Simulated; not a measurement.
Run report: SiH₄O, molecular dynamics (part 1 of 5)

- system: SiH₄O
- method: RKS PBE-D4/def2-SVP

It belongs to a series of runs on one base structure; here: dynamics from the start.

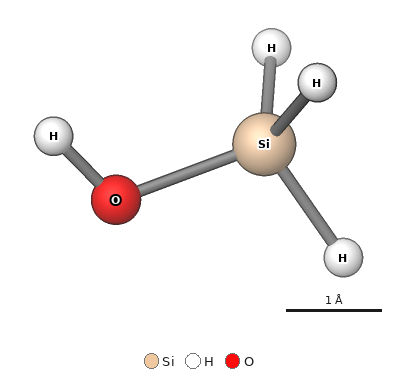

The input geometry (ball-and-stick view, seen at a tilt).

### Key numbers

```tsv
quantity	value
outcome	finished
mean temperature over the second half	1130 K
trajectory	250 steps, 62.5 fs
ensemble	nvt_langevin
temperature in the input	1000.0 K
time step	0.25 fs
potential energy (last step)	−9979.1496 eV
mean-field energy (last step)	−9979.0842 eV
largest force (length of the vector) (last step)	2.880 eV/Å
hardware	1 thread of Arm Neoverse V1, 24 GiB of memory available, shared host
wall time	3.8 min
peak memory	0.092 GiB
```

### Notes

So short a trajectory is not equilibrated. The logged temperature at the start can lie below the typed one, since it is counted over all degrees of freedom.

### Input file
```yaml
crystal:
  periodic: [false, false, false]
  atoms:
    - { symbol: Si, position_ang: [0.02551, -0.033622, 0.053222] }
    - { symbol: H, position_ang: [0.133857, 0.116855, 1.551523] }
    - { symbol: H, position_ang: [1.393576, 0.030454, -0.553995] }
    - { symbol: H, position_ang: [-0.804129, 1.118074, -0.461069] }
    - { symbol: O, position_ang: [-0.603329, -1.527947, -0.394794] }
    - { symbol: H, position_ang: [-1.493584, -1.719814, -0.053787] }
basis:
  gaussian: { orbitals: def2-SVP }
hamiltonian:
  xc: pbe
  dispersion: d4
md:
  timestep: 0.25
  n_steps: 250
  ensemble: nvt_langevin
  temperature: 1000.0
  initial_velocities: maxwell_boltzmann
  seed: 900378
  friction: 0.02
```

Launch command:
```bash
dft run input.yaml --threads 1 --pin off --max-ram 2048MiB --backend cpu --events-out ev --progress --plain --runs-dir out
```

### What the program printed
```
Engine: dft, aarch64-unknown-linux-gnu
Functional definition: PBE
  parameter kappa = 0.804
  parameter beta = 0.06672455060314922
  exchange = pbe_x(kappa = kappa, mu = beta*pi^2/3)
  correlation = pbe_c(beta = beta)
571 factors; their error is unknown
mean field evaluation 1: about -9975.0066 eV, gradient 5.2e1 eV
mean field evaluation 2: about -9949.2364 eV, gradient 1.2e2 eV
mean field evaluation 4: about -9979.7588 eV, gradient 2.5e0 eV
mean field evaluation 8: about -9979.7430 eV, gradient 2.7e-2 eV
mean field -9979.74301918 eV, -366.7487914422 hartree, gradient 2.5e-5 eV, S^2 0.000000; 0 other end points of the search recorded, 0 dependent functions left out
the calculation of the forces begins
reference -9979.74304770 eV, -366.7487924902 hartree; 13, 13 occupied and 39, 39 virtual orbitals, 571 factors
md step     0: t =     0.00 fs  T =   833.3 K  F+E_penalty+E_count = -9979.80733604 eV  E_kin = 0.646300 eV  (22 SCF iters)
these checks for a lower state are left out or cut short: starts, cluster_reference, orbital_swaps, neighbouring_geometries, increment
571 factors; their error is unknown
mean field evaluation 16: about -9979.7768 eV, gradient 8.5e-4 eV
mean field -9979.74062648 eV, -366.7487035120 hartree, gradient 1.1e-5 eV, S^2 0.000000; 0 other end points of the search recorded, 0 dependent functions left out
the calculation of the forces begins
reference -9979.74065490 eV, -366.7487045565 hartree; 13, 13 occupied and 39, 39 virtual orbitals, 571 factors
md step     1: t =     0.25 fs  T =   782.6 K  F+E_penalty+E_count = -9979.80490423 eV  E_kin = 0.606969 eV  (25 SCF iters)
[... from here on the SCF iterations and repeated set-up lines of each step are left out, up to the last step ...]
md step     2: t =     0.50 fs  T =   801.7 K  F+E_penalty+E_count = -9979.79783871 eV  E_kin = 0.621772 eV  (25 SCF iters)
md step     3: t =     0.75 fs  T =   839.1 K  F+E_penalty+E_count = -9979.78601043 eV  E_kin = 0.650810 eV  (25 SCF iters)
md step     4: t =     1.00 fs  T =   837.3 K  F+E_penalty+E_count = -9979.76961654 eV  E_kin = 0.649358 eV  (25 SCF iters)
md step     5: t =     1.25 fs  T =   861.5 K  F+E_penalty+E_count = -9979.74905410 eV  E_kin = 0.668179 eV  (25 SCF iters)
md step     6: t =     1.50 fs  T =   845.8 K  F+E_penalty+E_count = -9979.72669667 eV  E_kin = 0.655964 eV  (25 SCF iters)
md step     7: t =     1.75 fs  T =   827.2 K  F+E_penalty+E_count = -9979.70479034 eV  E_kin = 0.641516 eV  (25 SCF iters)
md step     8: t =     2.00 fs  T =   797.4 K  F+E_penalty+E_count = -9979.68341158 eV  E_kin = 0.618409 eV  (25 SCF iters)
md step     9: t =     2.25 fs  T =   767.2 K  F+E_penalty+E_count = -9979.66201288 eV  E_kin = 0.594999 eV  (25 SCF iters)
md step    10: t =     2.50 fs  T =   744.7 K  F+E_penalty+E_count = -9979.64255440 eV  E_kin = 0.577528 eV  (25 SCF iters)
md step    11: t =     2.75 fs  T =   771.0 K  F+E_penalty+E_count = -9979.62770832 eV  E_kin = 0.597984 eV  (25 SCF iters)
md step    12: t =     3.00 fs  T =   750.6 K  F+E_penalty+E_count = -9979.61809778 eV  E_kin = 0.582151 eV  (25 SCF iters)
md step    13: t =     3.25 fs  T =   748.4 K  F+E_penalty+E_count = -9979.61037601 eV  E_kin = 0.580447 eV  (25 SCF iters)
md step    14: t =     3.50 fs  T =   752.4 K  F+E_penalty+E_count = -9979.60136664 eV  E_kin = 0.583537 eV  (25 SCF iters)
md step    15: t =     3.75 fs  T =   712.6 K  F+E_penalty+E_count = -9979.59115046 eV  E_kin = 0.552639 eV  (25 SCF iters)
md step    16: t =     4.00 fs  T =   683.0 K  F+E_penalty+E_count = -9979.57836178 eV  E_kin = 0.529725 eV  (25 SCF iters)
md step    17: t =     4.25 fs  T =   653.7 K  F+E_penalty+E_count = -9979.56433255 eV  E_kin = 0.506945 eV  (24 SCF iters)
md step    18: t =     4.50 fs  T =   599.0 K  F+E_penalty+E_count = -9979.55160843 eV  E_kin = 0.464574 eV  (25 SCF iters)
md step    19: t =     4.75 fs  T =   600.5 K  F+E_penalty+E_count = -9979.53870114 eV  E_kin = 0.465692 eV  (25 SCF iters)
md step    20: t =     5.00 fs  T =   568.9 K  F+E_penalty+E_count = -9979.52521999 eV  E_kin = 0.441249 eV  (25 SCF iters)
md step    21: t =     5.25 fs  T =   546.1 K  F+E_penalty+E_count = -9979.51264854 eV  E_kin = 0.423497 eV  (26 SCF iters)
md step    22: t =     5.50 fs  T =   496.4 K  F+E_penalty+E_count = -9979.50178043 eV  E_kin = 0.385016 eV  (26 SCF iters)
md step    23: t =     5.75 fs  T =   490.6 K  F+E_penalty+E_count = -9979.49195968 eV  E_kin = 0.380488 eV  (27 SCF iters)
md step    24: t =     6.00 fs  T =   502.8 K  F+E_penalty+E_count = -9979.48221234 eV  E_kin = 0.389982 eV  (27 SCF iters)
md step    25: t =     6.25 fs  T =   470.4 K  F+E_penalty+E_count = -9979.47296096 eV  E_kin = 0.364843 eV  (26 SCF iters)
md step    26: t =     6.50 fs  T =   449.9 K  F+E_penalty+E_count = -9979.46464421 eV  E_kin = 0.348949 eV  (26 SCF iters)
md step    27: t =     6.75 fs  T =   476.2 K  F+E_penalty+E_count = -9979.45652513 eV  E_kin = 0.369325 eV  (26 SCF iters)
md step    28: t =     7.00 fs  T =   455.1 K  F+E_penalty+E_count = -9979.44884504 eV  E_kin = 0.352994 eV  (26 SCF iters)
md step    29: t =     7.25 fs  T =   498.7 K  F+E_penalty+E_count = -9979.44164436 eV  E_kin = 0.386806 eV  (26 SCF iters)
md step    30: t =     7.50 fs  T =   508.2 K  F+E_penalty+E_count = -9979.43465484 eV  E_kin = 0.394133 eV  (26 SCF iters)
md step    31: t =     7.75 fs  T =   527.4 K  F+E_penalty+E_count = -9979.42803570 eV  E_kin = 0.409024 eV  (26 SCF iters)
md step    32: t =     8.00 fs  T =   479.3 K  F+E_penalty+E_count = -9979.42103132 eV  E_kin = 0.371751 eV  (26 SCF iters)
md step    33: t =     8.25 fs  T =   462.7 K  F+E_penalty+E_count = -9979.41266273 eV  E_kin = 0.358824 eV  (26 SCF iters)
md step    34: t =     8.50 fs  T =   454.8 K  F+E_penalty+E_count = -9979.40241475 eV  E_kin = 0.352751 eV  (26 SCF iters)
md step    35: t =     8.75 fs  T =   462.2 K  F+E_penalty+E_count = -9979.38986890 eV  E_kin = 0.358482 eV  (26 SCF iters)
md step    36: t =     9.00 fs  T =   455.7 K  F+E_penalty+E_count = -9979.37435490 eV  E_kin = 0.353453 eV  (24 SCF iters)
md step    37: t =     9.25 fs  T =   423.7 K  F+E_penalty+E_count = -9979.35653917 eV  E_kin = 0.328573 eV  (26 SCF iters)
md step    38: t =     9.50 fs  T =   389.0 K  F+E_penalty+E_count = -9979.33751307 eV  E_kin = 0.301715 eV  (26 SCF iters)
md step    39: t =     9.75 fs  T =   332.0 K  F+E_penalty+E_count = -9979.31886016 eV  E_kin = 0.257458 eV  (26 SCF iters)
md step    40: t =    10.00 fs  T =   291.2 K  F+E_penalty+E_count = -9979.30219402 eV  E_kin = 0.225813 eV  (26 SCF iters)
md step    41: t =    10.25 fs  T =   294.2 K  F+E_penalty+E_count = -9979.28690929 eV  E_kin = 0.228193 eV  (26 SCF iters)
md step    42: t =    10.50 fs  T =   320.5 K  F+E_penalty+E_count = -9979.27434832 eV  E_kin = 0.248541 eV  (26 SCF iters)
md step    43: t =    10.75 fs  T =   260.4 K  F+E_penalty+E_count = -9979.26659681 eV  E_kin = 0.201918 eV  (27 SCF iters)
md step    44: t =    11.00 fs  T =   255.0 K  F+E_penalty+E_count = -9979.26314317 eV  E_kin = 0.197803 eV  (27 SCF iters)
md step    45: t =    11.25 fs  T =   245.1 K  F+E_penalty+E_count = -9979.26178337 eV  E_kin = 0.190057 eV  (27 SCF iters)
md step    46: t =    11.50 fs  T =   269.5 K  F+E_penalty+E_count = -9979.26251059 eV  E_kin = 0.208987 eV  (27 SCF iters)
md step    47: t =    11.75 fs  T =   257.7 K  F+E_penalty+E_count = -9979.26456822 eV  E_kin = 0.199869 eV  (27 SCF iters)
md step    48: t =    12.00 fs  T =   288.7 K  F+E_penalty+E_count = -9979.26804172 eV  E_kin = 0.223916 eV  (27 SCF iters)
md step    49: t =    12.25 fs  T =   286.9 K  F+E_penalty+E_count = -9979.27332271 eV  E_kin = 0.222509 eV  (27 SCF iters)
md step    50: t =    12.50 fs  T =   303.4 K  F+E_penalty+E_count = -9979.27946651 eV  E_kin = 0.235309 eV  (27 SCF iters)
md step    51: t =    12.75 fs  T =   333.1 K  F+E_penalty+E_count = -9979.28626373 eV  E_kin = 0.258309 eV  (27 SCF iters)
md step    52: t =    13.00 fs  T =   356.5 K  F+E_penalty+E_count = -9979.29388291 eV  E_kin = 0.276525 eV  (27 SCF iters)
md step    53: t =    13.25 fs  T =   343.1 K  F+E_penalty+E_count = -9979.30294383 eV  E_kin = 0.266125 eV  (27 SCF iters)
md step    54: t =    13.50 fs  T =   363.2 K  F+E_penalty+E_count = -9979.31276218 eV  E_kin = 0.281687 eV  (24 SCF iters)
md step    55: t =    13.75 fs  T =   359.2 K  F+E_penalty+E_count = -9979.32264597 eV  E_kin = 0.278550 eV  (27 SCF iters)
md step    56: t =    14.00 fs  T =   381.1 K  F+E_penalty+E_count = -9979.33345604 eV  E_kin = 0.295584 eV  (27 SCF iters)
md step    57: t =    14.25 fs  T =   441.7 K  F+E_penalty+E_count = -9979.34466983 eV  E_kin = 0.342534 eV  (27 SCF iters)
md step    58: t =    14.50 fs  T =   472.7 K  F+E_penalty+E_count = -9979.35590919 eV  E_kin = 0.366631 eV  (27 SCF iters)
md step    59: t =    14.75 fs  T =   522.3 K  F+E_penalty+E_count = -9979.36982793 eV  E_kin = 0.405059 eV  (27 SCF iters)
md step    60: t =    15.00 fs  T =   517.9 K  F+E_penalty+E_count = -9979.38609118 eV  E_kin = 0.401627 eV  (27 SCF iters)
md step    61: t =    15.25 fs  T =   487.8 K  F+E_penalty+E_count = -9979.40303837 eV  E_kin = 0.378345 eV  (27 SCF iters)
md step    62: t =    15.50 fs  T =   532.4 K  F+E_penalty+E_count = -9979.42230080 eV  E_kin = 0.412892 eV  (26 SCF iters)
md step    63: t =    15.75 fs  T =   587.3 K  F+E_penalty+E_count = -9979.44443115 eV  E_kin = 0.455468 eV  (26 SCF iters)
md step    64: t =    16.00 fs  T =   648.2 K  F+E_penalty+E_count = -9979.46935200 eV  E_kin = 0.502686 eV  (26 SCF iters)
md step    65: t =    16.25 fs  T =   689.8 K  F+E_penalty+E_count = -9979.49682651 eV  E_kin = 0.534979 eV  (26 SCF iters)
md step    66: t =    16.50 fs  T =   809.3 K  F+E_penalty+E_count = -9979.52422558 eV  E_kin = 0.627672 eV  (26 SCF iters)
md step    67: t =    16.75 fs  T =   774.8 K  F+E_penalty+E_count = -9979.54966187 eV  E_kin = 0.600924 eV  (26 SCF iters)
md step    68: t =    17.00 fs  T =   745.9 K  F+E_penalty+E_count = -9979.57063702 eV  E_kin = 0.578501 eV  (26 SCF iters)
md step    69: t =    17.25 fs  T =   805.7 K  F+E_penalty+E_count = -9979.58603127 eV  E_kin = 0.624856 eV  (26 SCF iters)
md step    70: t =    17.50 fs  T =   864.5 K  F+E_penalty+E_count = -9979.59496180 eV  E_kin = 0.670502 eV  (26 SCF iters)
md step    71: t =    17.75 fs  T =   901.4 K  F+E_penalty+E_count = -9979.59579104 eV  E_kin = 0.699095 eV  (25 SCF iters)
md step    72: t =    18.00 fs  T =   908.7 K  F+E_penalty+E_count = -9979.58858439 eV  E_kin = 0.704755 eV  (25 SCF iters)
md step    73: t =    18.25 fs  T =   828.7 K  F+E_penalty+E_count = -9979.57522561 eV  E_kin = 0.642705 eV  (23 SCF iters)
md step    74: t =    18.50 fs  T =   826.0 K  F+E_penalty+E_count = -9979.55851693 eV  E_kin = 0.640575 eV  (25 SCF iters)
md step    75: t =    18.75 fs  T =   808.4 K  F+E_penalty+E_count = -9979.53977445 eV  E_kin = 0.626944 eV  (25 SCF iters)
md step    76: t =    19.00 fs  T =   697.0 K  F+E_penalty+E_count = -9979.52053017 eV  E_kin = 0.540545 eV  (25 SCF iters)
md step    77: t =    19.25 fs  T =   619.4 K  F+E_penalty+E_count = -9979.50605157 eV  E_kin = 0.480360 eV  (25 SCF iters)
md step    78: t =    19.50 fs  T =   643.8 K  F+E_penalty+E_count = -9979.49991364 eV  E_kin = 0.499274 eV  (25 SCF iters)
md step    79: t =    19.75 fs  T =   612.7 K  F+E_penalty+E_count = -9979.50256890 eV  E_kin = 0.475211 eV  (25 SCF iters)
md step    80: t =    20.00 fs  T =   585.0 K  F+E_penalty+E_count = -9979.51325464 eV  E_kin = 0.453678 eV  (25 SCF iters)
md step    81: t =    20.25 fs  T =   498.7 K  F+E_penalty+E_count = -9979.52629775 eV  E_kin = 0.386748 eV  (25 SCF iters)
md step    82: t =    20.50 fs  T =   610.5 K  F+E_penalty+E_count = -9979.53919805 eV  E_kin = 0.473484 eV  (25 SCF iters)
md step    83: t =    20.75 fs  T =   665.4 K  F+E_penalty+E_count = -9979.54855786 eV  E_kin = 0.516032 eV  (25 SCF iters)
md step    84: t =    21.00 fs  T =   633.9 K  F+E_penalty+E_count = -9979.55094149 eV  E_kin = 0.491599 eV  (25 SCF iters)
md step    85: t =    21.25 fs  T =   621.4 K  F+E_penalty+E_count = -9979.54762488 eV  E_kin = 0.481944 eV  (26 SCF iters)
md step    86: t =    21.50 fs  T =   555.9 K  F+E_penalty+E_count = -9979.54058200 eV  E_kin = 0.431110 eV  (26 SCF iters)
md step    87: t =    21.75 fs  T =   599.7 K  F+E_penalty+E_count = -9979.53254803 eV  E_kin = 0.465094 eV  (26 SCF iters)
md step    88: t =    22.00 fs  T =   639.8 K  F+E_penalty+E_count = -9979.52313504 eV  E_kin = 0.496178 eV  (26 SCF iters)
md step    89: t =    22.25 fs  T =   709.5 K  F+E_penalty+E_count = -9979.51269022 eV  E_kin = 0.550267 eV  (26 SCF iters)
md step    90: t =    22.50 fs  T =   719.1 K  F+E_penalty+E_count = -9979.50464512 eV  E_kin = 0.557709 eV  (26 SCF iters)
md step    91: t =    22.75 fs  T =   670.0 K  F+E_penalty+E_count = -9979.49823753 eV  E_kin = 0.519635 eV  (26 SCF iters)
md step    92: t =    23.00 fs  T =   720.1 K  F+E_penalty+E_count = -9979.49353258 eV  E_kin = 0.558505 eV  (23 SCF iters)
md step    93: t =    23.25 fs  T =   667.8 K  F+E_penalty+E_count = -9979.49350751 eV  E_kin = 0.517935 eV  (26 SCF iters)
md step    94: t =    23.50 fs  T =   698.0 K  F+E_penalty+E_count = -9979.49656813 eV  E_kin = 0.541330 eV  (26 SCF iters)
md step    95: t =    23.75 fs  T =   721.3 K  F+E_penalty+E_count = -9979.50135768 eV  E_kin = 0.559429 eV  (26 SCF iters)
md step    96: t =    24.00 fs  T =   721.3 K  F+E_penalty+E_count = -9979.50889898 eV  E_kin = 0.559394 eV  (26 SCF iters)
md step    97: t =    24.25 fs  T =   786.6 K  F+E_penalty+E_count = -9979.52064238 eV  E_kin = 0.610036 eV  (26 SCF iters)
md step    98: t =    24.50 fs  T =   773.4 K  F+E_penalty+E_count = -9979.53453580 eV  E_kin = 0.599783 eV  (26 SCF iters)
md step    99: t =    24.75 fs  T =   773.5 K  F+E_penalty+E_count = -9979.54886561 eV  E_kin = 0.599906 eV  (26 SCF iters)
md step   100: t =    25.00 fs  T =   858.8 K  F+E_penalty+E_count = -9979.56547669 eV  E_kin = 0.666081 eV  (26 SCF iters)
md step   101: t =    25.25 fs  T =   818.6 K  F+E_penalty+E_count = -9979.58233118 eV  E_kin = 0.634848 eV  (26 SCF iters)
md step   102: t =    25.50 fs  T =   855.6 K  F+E_penalty+E_count = -9979.59575503 eV  E_kin = 0.663607 eV  (26 SCF iters)
md step   103: t =    25.75 fs  T =   912.4 K  F+E_penalty+E_count = -9979.60420223 eV  E_kin = 0.707622 eV  (26 SCF iters)
md step   104: t =    26.00 fs  T =   951.5 K  F+E_penalty+E_count = -9979.60647555 eV  E_kin = 0.737937 eV  (26 SCF iters)
md step   105: t =    26.25 fs  T =  1013.1 K  F+E_penalty+E_count = -9979.60224403 eV  E_kin = 0.785728 eV  (26 SCF iters)
md step   106: t =    26.50 fs  T =   996.6 K  F+E_penalty+E_count = -9979.58994257 eV  E_kin = 0.772925 eV  (26 SCF iters)
md step   107: t =    26.75 fs  T =   909.0 K  F+E_penalty+E_count = -9979.57076278 eV  E_kin = 0.704963 eV  (26 SCF iters)
md step   108: t =    27.00 fs  T =   931.3 K  F+E_penalty+E_count = -9979.54824297 eV  E_kin = 0.722263 eV  (26 SCF iters)
md step   109: t =    27.25 fs  T =   875.5 K  F+E_penalty+E_count = -9979.52570065 eV  E_kin = 0.679024 eV  (26 SCF iters)
md step   110: t =    27.50 fs  T =   791.0 K  F+E_penalty+E_count = -9979.50480749 eV  E_kin = 0.613454 eV  (23 SCF iters)
md step   111: t =    27.75 fs  T =   764.4 K  F+E_penalty+E_count = -9979.48687852 eV  E_kin = 0.592868 eV  (26 SCF iters)
md step   112: t =    28.00 fs  T =   775.4 K  F+E_penalty+E_count = -9979.47262573 eV  E_kin = 0.601400 eV  (26 SCF iters)
md step   113: t =    28.25 fs  T =   800.9 K  F+E_penalty+E_count = -9979.46097489 eV  E_kin = 0.621173 eV  (26 SCF iters)
md step   114: t =    28.50 fs  T =   780.6 K  F+E_penalty+E_count = -9979.45100153 eV  E_kin = 0.605419 eV  (26 SCF iters)
md step   115: t =    28.75 fs  T =   728.8 K  F+E_penalty+E_count = -9979.44344762 eV  E_kin = 0.565221 eV  (26 SCF iters)
md step   116: t =    29.00 fs  T =   754.8 K  F+E_penalty+E_count = -9979.43902963 eV  E_kin = 0.585422 eV  (26 SCF iters)
md step   117: t =    29.25 fs  T =   779.2 K  F+E_penalty+E_count = -9979.43616506 eV  E_kin = 0.604282 eV  (26 SCF iters)
md step   118: t =    29.50 fs  T =   848.3 K  F+E_penalty+E_count = -9979.43213382 eV  E_kin = 0.657939 eV  (26 SCF iters)
md step   119: t =    29.75 fs  T =   844.5 K  F+E_penalty+E_count = -9979.42698918 eV  E_kin = 0.654972 eV  (26 SCF iters)
md step   120: t =    30.00 fs  T =   865.0 K  F+E_penalty+E_count = -9979.41966129 eV  E_kin = 0.670893 eV  (26 SCF iters)
md step   121: t =    30.25 fs  T =   800.4 K  F+E_penalty+E_count = -9979.40914573 eV  E_kin = 0.620737 eV  (26 SCF iters)
md step   122: t =    30.50 fs  T =   704.7 K  F+E_penalty+E_count = -9979.39889172 eV  E_kin = 0.546536 eV  (26 SCF iters)
md step   123: t =    30.75 fs  T =   722.0 K  F+E_penalty+E_count = -9979.38810284 eV  E_kin = 0.559985 eV  (26 SCF iters)
md step   124: t =    31.00 fs  T =   654.6 K  F+E_penalty+E_count = -9979.37553260 eV  E_kin = 0.507665 eV  (26 SCF iters)
md step   125: t =    31.25 fs  T =   729.7 K  F+E_penalty+E_count = -9979.36424143 eV  E_kin = 0.565927 eV  (26 SCF iters)
md step   126: t =    31.50 fs  T =   759.1 K  F+E_penalty+E_count = -9979.35620377 eV  E_kin = 0.588723 eV  (26 SCF iters)
md step   127: t =    31.75 fs  T =   814.6 K  F+E_penalty+E_count = -9979.35183350 eV  E_kin = 0.631746 eV  (27 SCF iters)
md step   128: t =    32.00 fs  T =   815.7 K  F+E_penalty+E_count = -9979.35027707 eV  E_kin = 0.632657 eV  (24 SCF iters)
md step   129: t =    32.25 fs  T =   804.3 K  F+E_penalty+E_count = -9979.35176372 eV  E_kin = 0.623794 eV  (26 SCF iters)
md step   130: t =    32.50 fs  T =   801.4 K  F+E_penalty+E_count = -9979.35770579 eV  E_kin = 0.621554 eV  (26 SCF iters)
md step   131: t =    32.75 fs  T =   735.1 K  F+E_penalty+E_count = -9979.37031674 eV  E_kin = 0.570076 eV  (26 SCF iters)
md step   132: t =    33.00 fs  T =   765.0 K  F+E_penalty+E_count = -9979.38954275 eV  E_kin = 0.593317 eV  (26 SCF iters)
md step   133: t =    33.25 fs  T =   773.9 K  F+E_penalty+E_count = -9979.41272818 eV  E_kin = 0.600232 eV  (26 SCF iters)
md step   134: t =    33.50 fs  T =   827.7 K  F+E_penalty+E_count = -9979.43841171 eV  E_kin = 0.641899 eV  (26 SCF iters)
md step   135: t =    33.75 fs  T =   860.6 K  F+E_penalty+E_count = -9979.46464861 eV  E_kin = 0.667463 eV  (26 SCF iters)
md step   136: t =    34.00 fs  T =   918.5 K  F+E_penalty+E_count = -9979.49009083 eV  E_kin = 0.712352 eV  (25 SCF iters)
md step   137: t =    34.25 fs  T =   898.1 K  F+E_penalty+E_count = -9979.51281915 eV  E_kin = 0.696543 eV  (25 SCF iters)
md step   138: t =    34.50 fs  T =   910.8 K  F+E_penalty+E_count = -9979.53037828 eV  E_kin = 0.706412 eV  (25 SCF iters)
md step   139: t =    34.75 fs  T =   900.1 K  F+E_penalty+E_count = -9979.54044383 eV  E_kin = 0.698084 eV  (25 SCF iters)
md step   140: t =    35.00 fs  T =   890.9 K  F+E_penalty+E_count = -9979.54145440 eV  E_kin = 0.690909 eV  (25 SCF iters)
```
